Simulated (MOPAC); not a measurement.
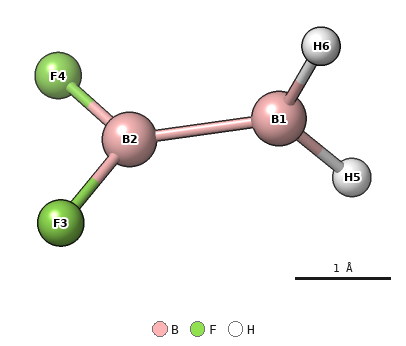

Figure 1. The input geometry (ball-and-stick view, seen at a tilt; atoms are numbered from 1 in the order of the input).

**Run report: B2H2F2, frequency calculation (part 1 of 2)**

- system: B2H2F2, SMILES BB(F)F
- method: PM7-HH, closed shell, dispersion built in, COSMO solvent water (MOPAC 23.2.5)

The geometry was optimised with PM7-HH.

## The input (job.mop)
```
THERMO(100,1000,300) ISOTOPE EPS=78.4 SINGLET FORCE PM7-HH AUX(PRECISION=6) THREADS=1
PM7-HH frequencies

B     -0.364300 +1     0.732875 +1    -0.314511 +1
B      0.298281 +1    -0.606705 +1     0.251463 +1
F      0.580681 +1    -1.678623 +1    -0.480668 +1
F      0.629524 +1    -0.791715 +1     1.524493 +1
H     -1.540171 +1     0.857642 +1    -0.328311 +1
H      0.283008 +1     1.620480 +1    -0.747168 +1
```

Launched with:
```bash
mopac job.mop
```

## What the program printed
```
MOPAC v23.2.5
PM7-HH CALCULATION RESULTS

 *  PM7        - The PM7 Hamiltonian to be used
 *  SINGLET    - SPIN STATE DEFINED AS A SINGLET
 *  EPS=78.4   - USE COSMO IMPLICIT SOLVATION MODEL
 *  FORCE      - FORCE CALCULATION SPECIFIED
 *  THREADS=1  - MULTI-THREADING NOT USED
 *  AUX        - OUTPUT AUXILIARY INFORMATION
 *  ISOTOPE    - SAVE THE FORCE MATRIX FOR USE LATER
 *  THERMO     - THERMODYNAMIC QUANTITIES TO BE CALCULATED
THERMO(100,1000,300) ISOTOPE EPS=78.4 SINGLET FORCE PM7-HH AUX(PRECISION=6) THREADS=1
 PM7-HH frequencies

   ATOM   CHEMICAL          X               Y               Z
  NUMBER   SYMBOL      (ANGSTROMS)     (ANGSTROMS)     (ANGSTROMS)

     1       B         -0.36430000  *   0.73287500  *  -0.31451100  *
     2       B          0.29828100  *  -0.60670500  *   0.25146300  *
     3       F          0.58068100  *  -1.67862300  *  -0.48066800  *
     4       F          0.62952400  *  -0.79171500  *   1.52449300  *
     5       H         -1.54017100  *   0.85764200  *  -0.32831100  *
     6       H          0.28300800  *   1.62048000  *  -0.74716800  *

          CARTESIAN COORDINATES

    NO.       ATOM           X           Y           Z

     1         B         -0.3643      0.7329     -0.3145
     2         B          0.2983     -0.6067      0.2515
     3         F          0.5807     -1.6786     -0.4807
     4         F          0.6295     -0.7917      1.5245
     5         H         -1.5402      0.8576     -0.3283
     6         H          0.2830      1.6205     -0.7472

           Empirical Formula: H2 B2 F2  =     6 atoms

      MOLECULAR POINT GROUP   :   C2v

 SINGLET STATE CALCULATION

      RHF CALCULATION, NO. OF DOUBLY OCCUPIED LEVELS = 11

          HEAT OF FORMATION =    -155.707335 KCALS/MOLE

          CARTESIAN COORDINATE DERIVATIVES

   NUMBER  ATOM         X            Y            Z

     1       B     -1.342260    -0.878050     1.060508
     2       B      0.923611     0.292974    -0.337723
     3       F      0.720807     0.296377     0.047106
     4       F      0.134484    -0.138524    -0.120986
     5       H     -0.064505     0.144767    -0.166530
     6       H     -0.372138     0.282456    -0.482377

 DIPOLE           X         Y         Z       TOTAL
 POINT-CHG.    -3.577     0.017    -0.002     3.577
 HYBRID         1.272    -0.024    -0.008     1.272
 SUM           -2.305    -0.007    -0.009     2.305

          GRADIENT NORM =   2.43220

                              **** WARNING ****

           GRADIENT IS VERY LARGE FOR A THERMO CALCULATION
           RESULTS ARE LIKELY TO BE INACCURATE IF THERE ARE
           ANY LOW-LYING VIBRATIONS (LESS THAN ABOUT 400CM-1)
           GRADIENT NORM SHOULD BE LESS THAN ABOUT 1.0 FOR THERMO
           TO GIVE ACCURATE RESULTS

          MOLECULAR WEIGHT =   61.63

          ROTATIONAL CONSTANTS IN CM(-1)

          A =    0.35309704   B =    0.28029890   C =    0.16244879

           PRINCIPAL MOMENTS OF INERTIA IN UNITS OF 10**(-40)*GRAM-CM**2

          A =       79.2778   B =       99.8675   C =      172.3174

          ORIENTATION OF MOLECULE IN FORCE CALCULATION

    NO.       ATOM         X         Y         Z

     1          B      -1.7077    0.0024    0.0032
     2          B      -0.1097    0.0024    0.0032
     3          F       0.6467    1.0945    0.0032
     4          F       0.6336   -1.0985   -0.0060
     5          H      -2.3047   -0.0014   -1.0176
     6          H      -2.3366    0.0242    1.0022

    FIRST DERIVATIVES WILL BE USED IN THE CALCULATION OF SECOND DERIVATIVES

          ESTIMATED TIME TO COMPLETE CALCULATION =        0.42 SECONDS

    FOR POINT-GROUP C2v  THERE ARE   4 UNIQUE SYMMETRY FUNCTIONS.

 STEP:   1 TIME =     0.01 SECS, INTEGRAL =      0.01 TIME LEFT: 172799.98
 STEP:   2 TIME =     0.01 SECS, INTEGRAL =      0.02 TIME LEFT: 172799.97
 STEP:   3 TIME =     0.01 SECS, INTEGRAL =      0.02 TIME LEFT: 172799.96
 STEP:   4 TIME =     0.01 SECS, INTEGRAL =      0.04 TIME LEFT: 172799.95
 STEP:   5 TIME =     0.01 SECS, INTEGRAL =      0.05 TIME LEFT: 172799.94
 STEP:   6 TIME =     0.01 SECS, INTEGRAL =      0.05 TIME LEFT: 172799.93
 STEP:   7 TIME =     0.01 SECS, INTEGRAL =      0.06 TIME LEFT: 172799.93
 STEP:   8 TIME =     0.01 SECS, INTEGRAL =      0.07 TIME LEFT: 172799.92
 STEP:   9 TIME =     0.01 SECS, INTEGRAL =      0.08 TIME LEFT: 172799.91
 STEP:  10                       INTEGRAL =      0.08 TIME LEFT: 172799.91
 STEP:  11                       INTEGRAL =      0.08 TIME LEFT: 172799.91
 STEP:  12                       INTEGRAL =      0.08 TIME LEFT: 172799.91
 STEP:  13 TIME =     0.01 SECS, INTEGRAL =      0.09 TIME LEFT: 172799.90
 STEP:  14 TIME =     0.01 SECS, INTEGRAL =      0.10 TIME LEFT: 172799.89
 STEP:  15 TIME =     0.01 SECS, INTEGRAL =      0.11 TIME LEFT: 172799.88
 STEP:  16                       INTEGRAL =      0.11 TIME LEFT: 172799.88
 STEP:  17                       INTEGRAL =      0.11 TIME LEFT: 172799.88
 STEP:  18                       INTEGRAL =      0.11 TIME LEFT: 172799.88

(To convert to Hartree/Bohr^2, multiply by (10^(-21) x N x a0^2)/(4.184 x 627.51) =  0.0642)

           FORCE MATRIX IN MILLIDYNES/ANGSTROM

                  B  1       B  2       F  3       F  4       H  5       H  6
 ------------------------------------------------------------------------------
     B    1   7.301418
     B    2   1.960851   9.400090
     F    3   0.417628   5.100550   5.889785
     F    4   0.462792   5.075128   0.873176   5.889785
     H    5   3.502383   0.279329   0.033363   0.077601   3.808085
     H    6   3.538077   0.254762   0.134601   0.030479   0.340452   3.808085

          HEAT OF FORMATION =    -155.707335 KCALS/MOLE

          ZERO POINT ENERGY      16.449 KCAL/MOL

         NOTE: SYSTEM IS NOT A GROUND STATE, THEREFORE ZERO POINT
         ENERGY IS NOT MEANINGFULL. ZERO POINT ENERGY PRINTED
         DOES NOT INCLUDE THE  1 IMAGINARY FREQUENCIES

           NORMAL COORDINATE ANALYSIS (Total motion = 1 Angstrom)

   Root No.       1         2         3         4         5         6         7         8

                 1 A2      1 B2      1 B1      1 A1      2 B1      2 B2      2 A1      3 A1

                -434.1     214.5     337.9     354.7     598.1     618.7     689.8    1028.3

   x  B    1   -0.0000   -0.0007    0.0000   -0.1609   -0.0002   -0.0002    0.1952   -0.0857
   y  B    1    0.0003    0.1076    0.0000   -0.0013    0.0007    0.1325   -0.0012   -0.0006
   z  B    1   -0.0004    0.0005    0.0185    0.0003   -0.1014    0.0010   -0.0002    0.0001
   x  B    2   -0.0000    0.0006    0.0002   -0.1254    0.0002   -0.0000   -0.0580   -0.0035
   y  B    2    0.0000   -0.0889   -0.0008   -0.0009   -0.0008   -0.0169   -0.0004   -0.0000
   z  B    2   -0.0001   -0.0005    0.1581    0.0001    0.1477   -0.0004    0.0001    0.0000
   x  F    3    0.0002   -0.0921    0.0001    0.0917   -0.0002   -0.0199   -0.0534    0.0059
   y  F    3    0.0000   -0.0221    0.0001   -0.1524    0.0001   -0.0120   -0.0924    0.0068
   z  F    3   -0.0231   -0.0001   -0.0407   -0.0008   -0.0193    0.0002   -0.0004   -0.0002
   x  F    4   -0.0002    0.0924   -0.0002    0.0902    0.0002    0.0196   -0.0527    0.0061
   y  F    4   -0.0002   -0.0211    0.0002    0.1538    0.0001   -0.0111    0.0931   -0.0066
   z  F    4    0.0234   -0.0000   -0.0403    0.0005   -0.0193   -0.0003    0.0005    0.0002
   x  H    5   -0.0031   -0.0019    0.3225   -0.1788   -0.3365    0.0046    0.2636    0.3651
   y  H    5    0.4767    0.3070    0.0035   -0.0017   -0.0043   -0.4022    0.0025    0.0036
   z  H    5    0.0022    0.0014   -0.1837    0.0081    0.1164   -0.0027   -0.0389   -0.2568
   x  H    6    0.0030   -0.0022   -0.3232   -0.1784    0.3369    0.0026    0.2638    0.3659
   y  H    6   -0.4761    0.3070   -0.0009   -0.0017    0.0001   -0.4026    0.0020    0.0012
   z  H    6   -0.0030    0.0014   -0.1827   -0.0071    0.1154   -0.0024    0.0385    0.2557

   Root No.       9        10        11        12

                 4 A1      3 B2      5 A1      3 B1

                1195.2    1218.8    2623.0    2627.7

   x  B    1   -0.1222    0.0000    0.0437   -0.0002
   y  B    1   -0.0020   -0.0080    0.0004    0.0005
   z  B    1   -0.0003   -0.0002   -0.0008   -0.0718
   x  B    2    0.4404   -0.0034    0.0017   -0.0000
   y  B    2    0.0028    0.5322    0.0000    0.0000
   z  B    2   -0.0007    0.0028   -0.0000   -0.0013
   x  F    3   -0.0866   -0.1042   -0.0004    0.0001
   y  F    3   -0.1130   -0.1522   -0.0003   -0.0001
   z  F    3   -0.0002   -0.0002   -0.0001   -0.0002
   x  F    4   -0.0866    0.1061   -0.0005   -0.0001
   y  F    4    0.1128   -0.1508    0.0002   -0.0001
   z  F    4    0.0008   -0.0013    0.0006    0.0003
   x  H    5   -0.0747   -0.0002   -0.2350    0.2489
   y  H    5   -0.0017    0.0458    0.0005   -0.0005
   z  H    5   -0.0148    0.0001   -0.4140    0.3921
   x  H    6   -0.0753   -0.0004   -0.2357   -0.2464
   y  H    6   -0.0021    0.0451   -0.0033   -0.0033
   z  H    6    0.0137    0.0001    0.4151    0.3907

           MASS-WEIGHTED COORDINATE ANALYSIS (NORMAL COORDINATES)

   Root No.       1         2         3         4         5         6         7         8

                 1 A2      1 B2      1 B1      1 A1      2 B1      2 B2      2 A1      3 A1

                -434.1     214.5     337.9     354.7     598.1     618.7     689.8    1028.3

   x  B    1   -0.0000   -0.0028    0.0000   -0.4035   -0.0007   -0.0008    0.6338   -0.4048
   y  B    1    0.0012    0.4108    0.0002   -0.0032    0.0031    0.5931   -0.0040   -0.0028
   z  B    1   -0.0017    0.0017    0.0776    0.0008   -0.4246    0.0043   -0.0006    0.0006
   x  B    2   -0.0000    0.0024    0.0009   -0.3145    0.0010   -0.0002   -0.1882   -0.0167
   y  B    2    0.0002   -0.3395   -0.0034   -0.0022   -0.0036   -0.0755   -0.0014   -0.0001
   z  B    2   -0.0004   -0.0017    0.6633    0.0003    0.6184   -0.0020    0.0003    0.0000
   x  F    3    0.0010   -0.4661    0.0006    0.3047   -0.0013   -0.1181   -0.2299    0.0371
   y  F    3    0.0000   -0.1121    0.0007   -0.5065    0.0008   -0.0711   -0.3979    0.0423
   z  F    3   -0.1458   -0.0008   -0.2264   -0.0026   -0.1073    0.0014   -0.0017   -0.0012
   x  F    4   -0.0010    0.4675   -0.0011    0.2999    0.0009    0.1166   -0.2267    0.0379
   y  F    4   -0.0013   -0.1066    0.0010    0.5113    0.0008   -0.0659    0.4009   -0.0417
   z  F    4    0.1476   -0.0000   -0.2243    0.0016   -0.1071   -0.0015    0.0020    0.0011
   x  H    5   -0.0045   -0.0022    0.4133   -0.1369   -0.4301    0.0063    0.2613    0.5267
   y  H    5    0.6921    0.3579    0.0045   -0.0013   -0.0056   -0.5499    0.0025    0.0051
   z  H    5    0.0031    0.0017   -0.2353    0.0062    0.1488   -0.0036   -0.0386   -0.3705
   x  H    6    0.0044   -0.0026   -0.4141   -0.1366    0.4305    0.0036    0.2616    0.5279
   y  H    6   -0.6913    0.3579   -0.0012   -0.0013    0.0002   -0.5505    0.0020    0.0017
   z  H    6   -0.0043    0.0016   -0.2341   -0.0055    0.1475   -0.0033    0.0381    0.3689

   Root No.       9        10        11        12

                 4 A1      3 B2      5 A1      3 B1

                1195.2    1218.8    2623.0    2627.7
```

The MOPAC run behind this (6 atoms in its input) took 0.18 s on one thread of Arm Neoverse N1. The host was shared with other jobs.
